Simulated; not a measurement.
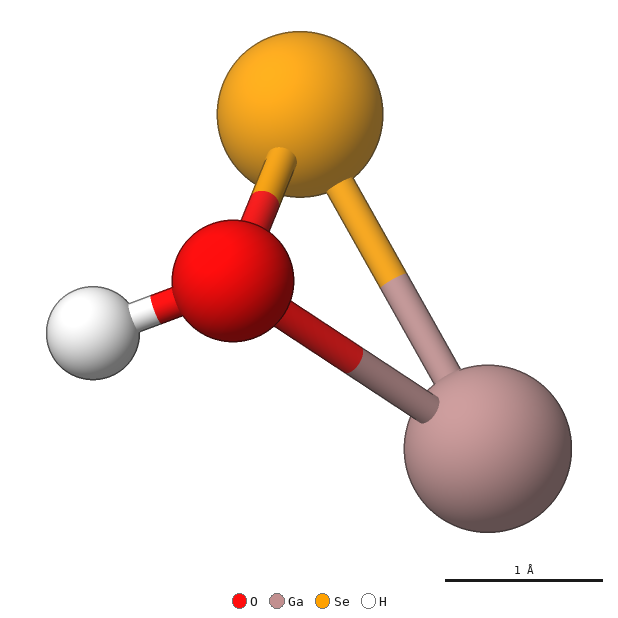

A ball-and-stick model of a molecule. Every bond is drawn as one stick, whatever its order.

Computed geometry: PBE0-D4/def2-TZVP optimisation. No frequency run is at hand to confirm it as a minimum.

**Give the formula.**

GaHOSe, 4 atoms: 1 gallium, 1 hydrogen, 1 oxygen and 1 selenium.

**How many bonds of each kind are drawn?**

1 Ga–O, 1 Ga–Se, 1 O–Se, 1 O–H. Sticks follow a distance rule.

**How many atoms are distinct by symmetry?**

4: 1 O, 1 Ga, 1 Se, 1 H.

**Give the symmetry (Schoenflies symbol).**

C1.

The parts below concern this one geometry. Atoms keep their numbers from picture to picture.

**Geometry**

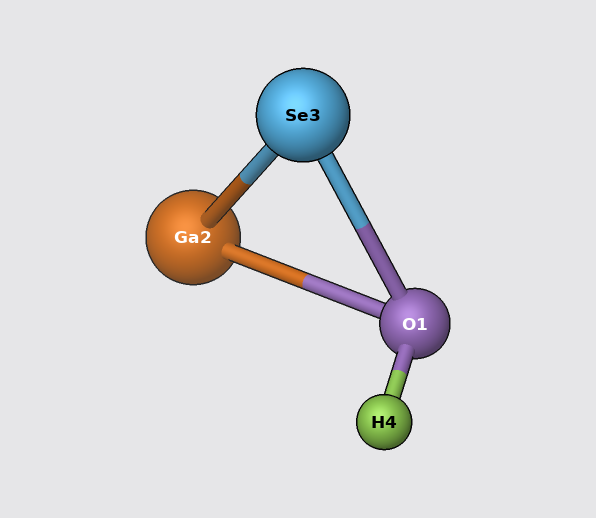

The atoms are numbered. No frequency run is at hand to confirm it as a minimum.

Give these bond angles: Ga2–O1–Se3, Ga2–O1–H4, Se3–O1–H4, O1–Ga2–Se3, O1–Se3–Ga2.

```tsv
angle	degrees
Ga2–O1–Se3	72.2
Ga2–O1–H4	115.0
Se3–O1–H4	106.3
O1–Ga2–Se3	47.0
O1–Se3–Ga2	60.7
```

**Electronic properties**

No frequency run is at hand to confirm it as a minimum. Properties computed with RKS PBE0-D4/def2-TZVPP.

Predict the main results.

- HOMO energy (Kohn–Sham orbital): −6.40 eV
- LUMO energy (Kohn–Sham orbital): −1.76 eV
- HOMO–LUMO gap: 4.63 eV

**Charges**

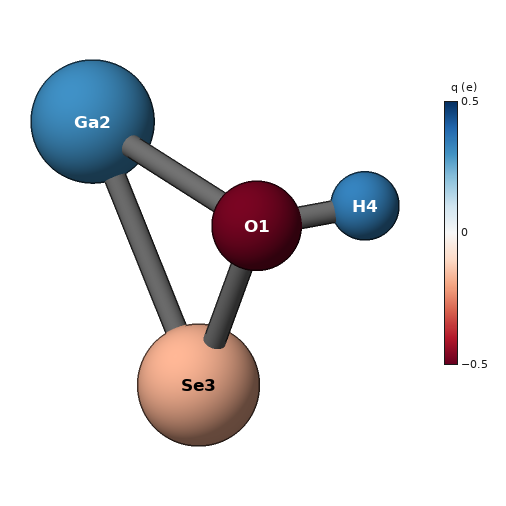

Atoms are coloured by their Mulliken charges. No frequency run is at hand to confirm it as a minimum. Properties computed with RKS PBE0-D4/def2-TZVP.

**Which atom carries the highest charge (most positive or least negative)?**

H4 (0.34 e).

**And the lowest?**

O1 (−0.48 e).

List the Mulliken charges.

```tsv
atom	value (e)
O1	−0.48
Ga2	0.31
Se3	−0.18
H4	0.34
```

**Dipole moment**

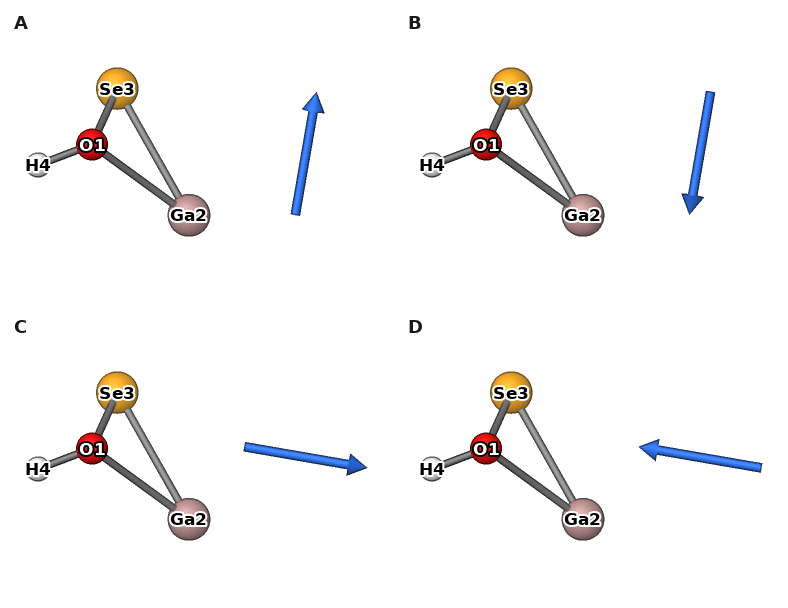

The same molecule four times, each with an arrow. No frequency run is at hand to confirm it as a minimum. Properties computed with RKS PBE0-D4/def2-TZVP.

**Which arrow points along the dipole moment, from the negative to the positive end?**

B. The dipole moment is 1.84 D; it points from the side of Se3 to the side of Ga2 (the outermost atoms at the two ends).

Mulliken values depend strongly on the basis set and can even reverse the polarity of a bond.

Wall times with 4 atoms in the input: PBE0-D4/def2-TZVPP, 3.1 s; PBE0-D4/def2-TZVP, 35 s. They ran on 2 threads of Arm Neoverse V1. Launch command: `dft run in.yaml --threads 2 --pin off --events-out ev --progress --plain --max-ram 4352MiB`. The times give a sense of scale, and aren't a controlled comparison. The hosts were shared, so the times are rough. The program was a development build.
